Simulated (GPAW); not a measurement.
**PtSe2 (1T monolayer): G0W0 on several meshes in GPAW**

Aim: the GW shift of PtSe2 (1T monolayer) against the k mesh.

Calculated with GPAW 26.7.0; LDA and many-body steps on it, plane waves.

**1. Set-up**

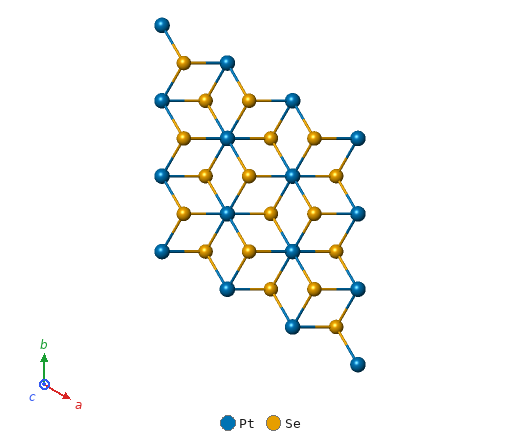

The cell as given, from above (platinum blue, selenium orange). 3×3×1 cells are drawn. Some periodic images of atoms are drawn too.

The cell holds 3 atoms: 1 Pt and 2 Se. Its edges and angles: a = 3.669 Å, b = 3.669 Å, c = 14.100 Å, α = 90.0°, β = 90.0°, γ = 120.0°. Vacuum lies along c.

Structure file:

```
Pt Se
1.0
     3.66861    0.00000    0.00000
    -1.83431    3.17711    0.00000
     0.00000    0.00000   14.10000
Pt Se
1 2
Cartesian
  0.0000 0.0000 7.0500
  0.0000 2.1181 8.3416
  1.8343 1.0590 5.7584
```

The structure was relaxed with LDA. The runs that relaxed it are not among those shown. Spin-orbit coupling is left out unless a step names it.

**2. Empty states on the mesh, 9×9×1 mesh, 277 bands**

This step: GPAW 26.7.0; DFT, LDA, plane waves, PAW.

The sums over transitions need many empty states on a uniform mesh; this step solves for them.

run.py reads:

```python
import json
import numpy as np
from gpaw.mpi import world
from gpaw import GPAW

calc = GPAW('gs.gpw').fixed_density(kpts={'size': (9, 9, 1), 'gamma': True},
    parallel={'domain': 1, 'band': 1},
    txt='nscf.txt')
calc.diagonalize_full_hamiltonian(nbands=277)
calc.write('full.gpw', mode='all')
res = {}
kpts = calc.get_ibz_k_points()
res['kpts'] = kpts
res['eigenvalues'] = [calc.get_eigenvalues(kpt=k) for k in range(len(kpts))]
res['n_electrons'] = calc.get_number_of_electrons()

if world.rank == 0:
    with open('result.json', 'w') as f:
        json.dump(res, f, default=lambda x: x.tolist())
```

On the command line:

```
$ mpirun -n 4 gpaw python run.py
```

Numbers of over 12 decimals in the logs are rounded to 6 here.

The log of the run:

```text
Diagonalizing LCAO Hamiltonian
Converting LCAO to pw mode
convergence criteria:
- Maximum integral of absolute [eigenst]ate change: 4e-08 eV^2 / valence electron
maximum number of iterations: 100

SCF iterations
|iter     |     time |      energy | eigst |  dens |
|iter:   1|  |             | +0.64 |       |
|iter:   2|  |             | -0.49 |       |
|iter:   3|  |             | -1.57 |       |
[...]
|iter:   9|  |             | -6.29 |       |
|iter:  10|  |             | -6.94 |       |
|iter:  11|  |             | -7.43c|       |
SCF steps: 11
  __  _  _
 | _ |_)|_||  |
 |__||  | ||/\| - 26.7.0

Input parameters:
  mode=PW(ecut=450.000000),
  convergence={'density': 1e-06, 'bands': -3},
  gpts=array([18, 18, 70]),
  kpts=MonkhorstPack(size=(9, 9, 1), gamma=True),
  maxiter=100,
  nbands=21,
  occupations=Occupations(name='fermi-dirac', width=0.001, fixmagmom=False),
  parallel={'domain': 1, 'band': 1},
  xc=XC(name='LDA')
Matrix size: 3581x3581
# Writing to full.gpw (mode='all')
  [... matrices ...]

timing:  # [seconds]
  Total: 116.127  # ━━━━━━━━━━━━━━━━━━━━━━━━━━━━━━━━━━━━━━━━━━━━━━━━━━━━━━━━━
```

It took 2 min on 4 MPI ranks of Arm Neoverse V1, shared host; peak memory 4.9 GiB.

Numbers from this step:

```yaml
gap: 1.346 eV
k_of_the_valence_top: 0, 0, 0
k_of_the_conduction_bottom: 0.2222, 0, 0
least_direct_gap: 1.547 eV
k_points_computed: 12
lowest_point_of_the_top_converged_band_above_the_valence_top: 76.8382 eV
```

On this mesh the gap is 1.346 eV.

**3. 9×9×1**

Now the one-shot GW correction: screening in the RPA, then the self-energy of the levels asked for.

This step: G0W0 on LDA, plane waves, PAW.

run.py reads:

```python
import json
import numpy as np
from gpaw.mpi import world
from gpaw.response.g0w0 import G0W0

gw = G0W0('full.gpw',
    filename='gw',
    kpts=[0, 3],
    bands=(12, 16),
    ecut=48,
    nbands=124,
    truncation='2D',
    integrate_gamma='sphere',
    q0_correction=True,
    frequencies={'type': 'nonlinear', 'domega0': 0.15, 'omega2': 15.0},
    eta=0.1,
    nblocksmax=True)
gw.calculate()
res = {mode: {k: v for k, v in r.items() if k != 'sigma_eskwn'}
       for mode, r in gw.all_results.items()}

if world.rank == 0:
    with open('result.json', 'w') as f:
        json.dump(res, f, default=lambda x: x.tolist())
```

On the command line:

```
$ mpirun -n 4 gpaw python run.py
```

The log of the run:

```text
Using integrator: PointIntegrator
NonLinearFrequencyDescriptor(from 0.000 to 101.637 eV, 179 points)
Nonperiodic BCs:  [False False  True]
Using integrator: PointIntegrator
NonLinearFrequencyDescriptor(from 0.000 to 101.637 eV, 179 points)
Nonperiodic BCs:  [False False  True]
Applying analytical 2D correction to W:
    Evaluating Gamma point contribution to W on a 17x17x1 grid
  ___  _ _ _
 |   || | | |
 | | || | | |
 |__ ||_____|
 |___|

BZ k-points: Symmetries present (total): 12

  [... matrices ...]
81 k-points: 9 x 9 x 1 Monkhorst-Pack grid
12 k-points in the irreducible part of the Brillouin zone
       k-points in crystal coordinates                weights
   0:     0.00000000    0.00000000    0.00000000          1/81
   1:     0.11111111    0.00000000    0.00000000          6/81
   2:     0.22222222   -0.11111111    0.00000000          6/81
   3:     0.22222222    0.00000000    0.00000000          6/81
   4:     0.33333333   -0.11111111    0.00000000         12/81
   5:     0.33333333    0.00000000    0.00000000          6/81
   6:     0.33333333    0.33333333    0.00000000          2/81
   7:     0.44444444   -0.22222222    0.00000000          6/81
   8:     0.44444444   -0.11111111    0.00000000         12/81
   9:     0.44444444    0.00000000    0.00000000          6/81
          ...
  11:     0.44444444    0.44444444    0.00000000          6/81

Distributing spins, k-points and bands (1 x 2 x 4) over 1 process
Number of blocks: 4

Quasi particle states:
k-points (IBZ indices): [0, 3]
Band range: (12, 16)
  [... matrices ...]
Computational parameters:
Plane wave cut-off: 48 eV
Number of bands: 124
Coulomb cutoff: 2D
Broadening: 0.1 eV

fxc modes: GW
Kernel: RPA
Using full-frequency real axis integration
Summing all q:

Calculating screened Coulomb potential
2D Coulomb truncation
NonLinearFrequencyDescriptor(from 0.000 to 101.637 eV, 179 points)
Removing empty qpoint cache files...

Calculating chi0 body with:
    Ground state adapter containing:
    Number of spins: 1
    Number of kpoints: 81
    Number of irreducible kpoints: 12
    Number of completely occupied states: 14
    Number of partially occupied states: 14
    Occupied states memory: 4.844970703125 M / cpu

    Linear response parametrization:
    q_c: [0.0, 0.0, 0.0]
    Number of frequency points: 179
    Planewave cutoff: 48.0
    Number of bands: 124
    Number of planewaves: 123
    Broadening (eta): 0.1
    comm.size: 4
    kncomm.size: 1
    blockcomm.size: 4

    Memory estimate of potentially large arrays:
        chi0_wGG: 10.330547 M / cpu
Integrating chi0 body.

Symmetries of q_c:
    Direct symmetries (Uq -> q): 12
    Indirect symmetries (TUq -> q): 0
In total 12 allowed symmetries.

  [... matrices ...]
12 groups of equivalent kpoints. 85.185185% reduction.

Integral kind: spectral function
Integrating chi0 head and wings.

Symmetries of q_c:
    Direct symmetries (Uq -> q): 12
    Indirect symmetries (TUq -> q): 0
In total 12 allowed symmetries.

  [... matrices ...]
12 groups of equivalent kpoints. 85.185185% reduction.

Integral kind: spectral function wings

Calculating chi0 body with:
    Ground state adapter containing:
    Number of spins: 1
    Number of kpoints: 81
    Number of irreducible kpoints: 12
    Number of completely occupied states: 14
    Number of partially occupied states: 14
[... the further q-points ...]

Results:
f:      Occupation numbers
eps:     KS-eigenvalues [eV]
vxc:     KS vxc [eV]
exx:     Exact exchange [eV]
sigma:   Self-energies [eV]
dsigma:  Self-energy derivatives
Z:       Renormalization factors
qp:      QP-energies [eV]

k-point 0 (0): (0.000, 0.000, 0.000)                GW
band       f     eps     vxc     exx   sigma  dsigma       Z      qp
                                                                   GW
  12   1.000  -1.120 -16.604 -17.829   1.421  -0.375   0.727  -0.978
  13   1.000  -1.120 -16.604 -17.829   1.421  -0.375   0.727  -0.978
  14   0.000   2.007 -21.117 -17.192  -1.820   0.112   1.126   4.377
  15   0.000   2.007 -21.117 -17.192  -1.820   0.112   1.126   4.377

k-point 1 (3): (0.222, 0.000, 0.000)                GW
band       f     eps     vxc     exx   sigma  dsigma       Z      qp
                                                                   GW
  12   1.000  -1.368 -18.577 -20.484   2.117  -0.380   0.725  -1.216
  13   1.000  -1.321 -15.549 -17.150   1.630  -0.401   0.714  -1.300
  14   0.000   0.226 -19.307 -16.065  -1.689  -0.358   0.736   1.369
  15   0.000   1.563 -20.264 -16.282  -2.156   0.090   1.099   3.570
```

Elapsed: 2.6 min, on 4 MPI ranks; peak memory 2 GiB.

Numbers from this step:

* G0W0 gap on the points computed: 2.347 eV
* least direct G0W0 gap on the computed points: 2.585 eV
* Z at the valence top: 0.7271
* Z at the conduction bottom: 0.7362
* starting gap on the mesh: 1.346 eV
* k of the valence top: 0, 0, 0
* k of the conduction bottom: 0.2222, 0, 0

The gap on the mesh goes from 1.35 eV to 2.35 eV, a correction of +1.00 eV.

**4. Empty states on the mesh, 6×6×1 mesh, 134 bands**

This step: DFT, LDA, plane waves, PAW.

run.py reads:

```python
import json
import numpy as np
from gpaw.mpi import world
from gpaw import GPAW

calc = GPAW('gs.gpw').fixed_density(kpts={'size': (6, 6, 1), 'gamma': True},
    nbands=156,
    convergence={'bands': 134},
    txt='nscf.txt')
calc.write('full.gpw', mode='all')
res = {}
kpts = calc.get_ibz_k_points()
res['kpts'] = kpts
res['eigenvalues'] = [calc.get_eigenvalues(kpt=k) for k in range(len(kpts))]
res['n_electrons'] = calc.get_number_of_electrons()

if world.rank == 0:
    with open('result.json', 'w') as f:
        json.dump(res, f, default=lambda x: x.tolist())
```

On the command line:

```
$ mpirun -n 4 gpaw python run.py
```

The log of the run:

```text
Diagonalizing LCAO Hamiltonian
Converting LCAO to pw mode
convergence criteria:
- Maximum integral of absolute [eigenst]ate change: 4e-08 eV^2 / valence electron
maximum number of iterations: 100

SCF iterations
|iter     |     time |      energy | eigst |  dens |
|iter:   1|  |             | +4.06 |       |
|iter:   2|  |             | +2.82 |       |
|iter:   3|  |             | +1.71 |       |
[...]
|iter:  15|  |             | -6.72 |       |
|iter:  16|  |             | -7.21 |       |
|iter:  17|  |             | -7.74c|       |
SCF steps: 17
  __  _  _
 | _ |_)|_||  |
 |__||  | ||/\| - 26.7.0

Input parameters:
  mode=PW(ecut=450.000000),
  convergence={'bands': 134},
  gpts=array([18, 18, 70]),
  kpts=MonkhorstPack(size=(6, 6, 1), gamma=True),
  maxiter=100,
  nbands=156,
  occupations=Occupations(name='fermi-dirac', width=0.001, fixmagmom=False),
  parallel={},
  xc=XC(name='LDA')
# Writing to full.gpw (mode='all')
  [... matrices ...]

timing:  # [seconds]
  Total: 0.041  # ━━━━━━━━━━━━━━━━━━━━━━━━━━━━━━━━━━━━━━━━━━━━━━━━━━━━━━━━━━━
```

Run time: 40 s. Hardware: 4 MPI ranks; peak memory 0.9 GiB; 2.6 min of CPU time.

Numbers from this step:

| Property | Result |
| --- | --- |
| gap | 1.657 eV |
| k of the valence top | 0, 0, 0 |
| k of the conduction bottom | 0.1667, 0, 0 |
| least direct gap | 1.731 eV |
| k points computed | 7 |
| lowest point of the top converged band, above the valence top | 45.74 eV |

On this mesh the gap is 1.657 eV.

**5. 6×6×1**

This step: G0W0 on LDA, plane waves, PAW.

run.py reads:

```python
import json
import numpy as np
from gpaw.mpi import world
from gpaw.response.g0w0 import G0W0

gw = G0W0('full.gpw',
    filename='gw',
    kpts=[0, 1],
    bands=(12, 16),
    ecut=48,
    nbands=124,
    truncation='2D',
    integrate_gamma='sphere',
    q0_correction=True,
    frequencies={'type': 'nonlinear', 'domega0': 0.15, 'omega2': 15.0},
    eta=0.1,
    nblocksmax=True)
gw.calculate()
res = {mode: {k: v for k, v in r.items() if k != 'sigma_eskwn'}
       for mode, r in gw.all_results.items()}

if world.rank == 0:
    with open('result.json', 'w') as f:
        json.dump(res, f, default=lambda x: x.tolist())
```

On the command line:

```
$ mpirun -n 4 gpaw python run.py
```

The log of the run:

```text
Using integrator: PointIntegrator
NonLinearFrequencyDescriptor(from 0.000 to 101.637 eV, 179 points)
Nonperiodic BCs:  [False False  True]
Using integrator: PointIntegrator
NonLinearFrequencyDescriptor(from 0.000 to 101.637 eV, 179 points)
Nonperiodic BCs:  [False False  True]
Applying analytical 2D correction to W:
    Evaluating Gamma point contribution to W on a 25x25x1 grid
  ___  _ _ _
 |   || | | |
 | | || | | |
 |__ ||_____|
 |___|

BZ k-points: Symmetries present (total): 12

  [... matrices ...]
36 k-points: 6 x 6 x 1 Monkhorst-Pack grid + [1/12,1/12,0.000000]
7 k-points in the irreducible part of the Brillouin zone
       k-points in crystal coordinates                weights
   0:     0.00000000    0.00000000    0.00000000          1/36
   1:     0.16666667    0.00000000    0.00000000          6/36
   2:     0.33333333   -0.16666667    0.00000000          6/36
   3:     0.33333333    0.00000000    0.00000000          6/36
   4:     0.33333333    0.33333333    0.00000000          2/36
   5:     0.50000000    0.33333333    0.00000000         12/36
   6:     0.50000000    0.50000000    0.00000000          3/36

Distributing spins, k-points and bands (1 x 2 x 4) over 1 process
Number of blocks: 4

Quasi particle states:
k-points (IBZ indices): [0, 1]
Band range: (12, 16)
  [... matrices ...]
Computational parameters:
Plane wave cut-off: 48 eV
Number of bands: 124
Coulomb cutoff: 2D
Broadening: 0.1 eV

fxc modes: GW
Kernel: RPA
Using full-frequency real axis integration
Summing all q:

Calculating screened Coulomb potential
2D Coulomb truncation
NonLinearFrequencyDescriptor(from 0.000 to 101.637 eV, 179 points)
Removing empty qpoint cache files...

Calculating chi0 body with:
    Ground state adapter containing:
    Number of spins: 1
    Number of kpoints: 36
[...]
q_c: [1.3877787807814457e-17, 1.3877787807814457e-17, 0.0]
    Number of frequency points: 179
    Planewave cutoff: 48.0
    Number of bands: 124
    Number of planewaves: 123
    Broadening (eta): 0.1
    comm.size: 4
    kncomm.size: 1
    blockcomm.size: 4

    Memory estimate of potentially large arrays:
        chi0_wGG: 10.330547 M / cpu
Integrating chi0 body.

Symmetries of q_c:
    Direct symmetries (Uq -> q): 12
    Indirect symmetries (TUq -> q): 0
In total 12 allowed symmetries.

  [... matrices ...]
7 groups of equivalent kpoints. 80.555556% reduction.

Integral kind: spectral function
Integrating chi0 head and wings.

Symmetries of q_c:
    Direct symmetries (Uq -> q): 12
    Indirect symmetries (TUq -> q): 0
In total 12 allowed symmetries.

  [... matrices ...]
7 groups of equivalent kpoints. 80.555556% reduction.

Integral kind: spectral function wings

Calculating chi0 body with:
    Ground state adapter containing:
    Number of spins: 1
    Number of kpoints: 36
    Number of irreducible kpoints: 7
    Number of completely occupied states: 14
    Number of partially occupied states: 14
[... the further q-points ...]

Results:
f:      Occupation numbers
eps:     KS-eigenvalues [eV]
vxc:     KS vxc [eV]
exx:     Exact exchange [eV]
sigma:   Self-energies [eV]
dsigma:  Self-energy derivatives
Z:       Renormalization factors
qp:      QP-energies [eV]

k-point 0 (0): (0.000, 0.000, 0.000)                GW
band       f     eps     vxc     exx   sigma  dsigma       Z      qp
                                                                   GW
  12   1.000  -1.120 -16.604 -17.839   1.383  -0.365   0.733  -1.012
  13   1.000  -1.120 -16.604 -17.839   1.383  -0.365   0.733  -1.012
  14   0.000   2.007 -21.117 -17.163  -1.880  -0.018   0.983   4.045
[...]
k-point 1 (1): (0.167, 0.000, 0.000)                GW
band       f     eps     vxc     exx   sigma  dsigma       Z      qp
                                                                   GW
[...]
14   0.000   0.537 -19.482 -16.165  -1.709  -0.389   0.720   1.695
  15   0.000   1.649 -20.410 -16.453  -2.072  -0.027   0.974   3.485
```

Run time: 46 s. Hardware: 4 MPI ranks; peak memory 1.4 GiB.

This step gave:

| Property | Result |
| --- | --- |
| G0W0 gap on the points computed | 2.707 eV |
| least direct G0W0 gap on the computed points | 2.767 eV |
| Z at the valence top | 0.7326 |
| Z at the conduction bottom | 0.7201 |
| starting gap on the mesh | 1.657 eV |
| k of the valence top | 0, 0, 0 |
| k of the conduction bottom | 0.1667, 0, 0 |

Against G0W0 in GPAW (9×9×1 mesh, 124 bands, screening to 48 eV, full frequency, Hilbert transform), the gap moves by +0.359 eV.

**6. The runs together**

Times are wall times on 4 MPI ranks of Arm Neoverse V1, shared host, good to a factor of about two.

| run | mesh | bands | screening cutoff (eV) | DFT gap (eV) | gap on the mesh (eV) | direct (eV) | time |
| --- | --- | --- | --- | --- | --- | --- | --- |
| 9×9×1 | 9×9×1 | 124 | 48 | 1.346 | 2.347 | 2.585 | 2.6 min |
| 6×6×1 | 6×6×1 | 124 | 48 | 1.657 | 2.707 | 2.767 | 46 s |

**7. Summary of results**

* 9×9×1: 2.347 eV
* 6×6×1: 2.707 eV
* known limits: not at the basis limit; no spin polarisation; d states lean on the start; no spin-orbit coupling

In words: 6×6×1: +0.359 eV against 9×9×1, +0.311 eV of it in the start. Bands and cutoff are finite, so the gap is not at the basis limit. The miss can reach some tenths of an eV and take either sign; the mesh is an error of its own. These stock PAW sets were not made for GW; the filled d or f shell of Se lies in the frozen core, which bears on start and correction. In the G0W0 runs levels were corrected at 2 k points alone, so a gap called «on the mesh» is the least over those, and an edge elsewhere would be missed. The runs have no spin polarisation. For a closed low-spin shell that is the natural state; where a d or f shell is open it is a constraint, and the gap is then not the crystal's own. With d states at the gap, one-shot GW leans hard on its start. The many-body steps are scalar-relativistic: spin-orbit coupling is not in them.

[Paths, hosts, dates, memory and timing lines, banners, echoed tables and standing remarks are left out of the program output.]

[Logs are printed without paths, hosts, clocks, repeated set-up lines and the standing remarks that a program may print on its own settings, such as how far it seeks lower states.]

[Runs of the session that timed out or met a known fault of the program may be left out.]

[Hosts, paths, dates, database ids (printed as entryN), source tags and the programs' standing remarks are cut or masked in the printed files.]
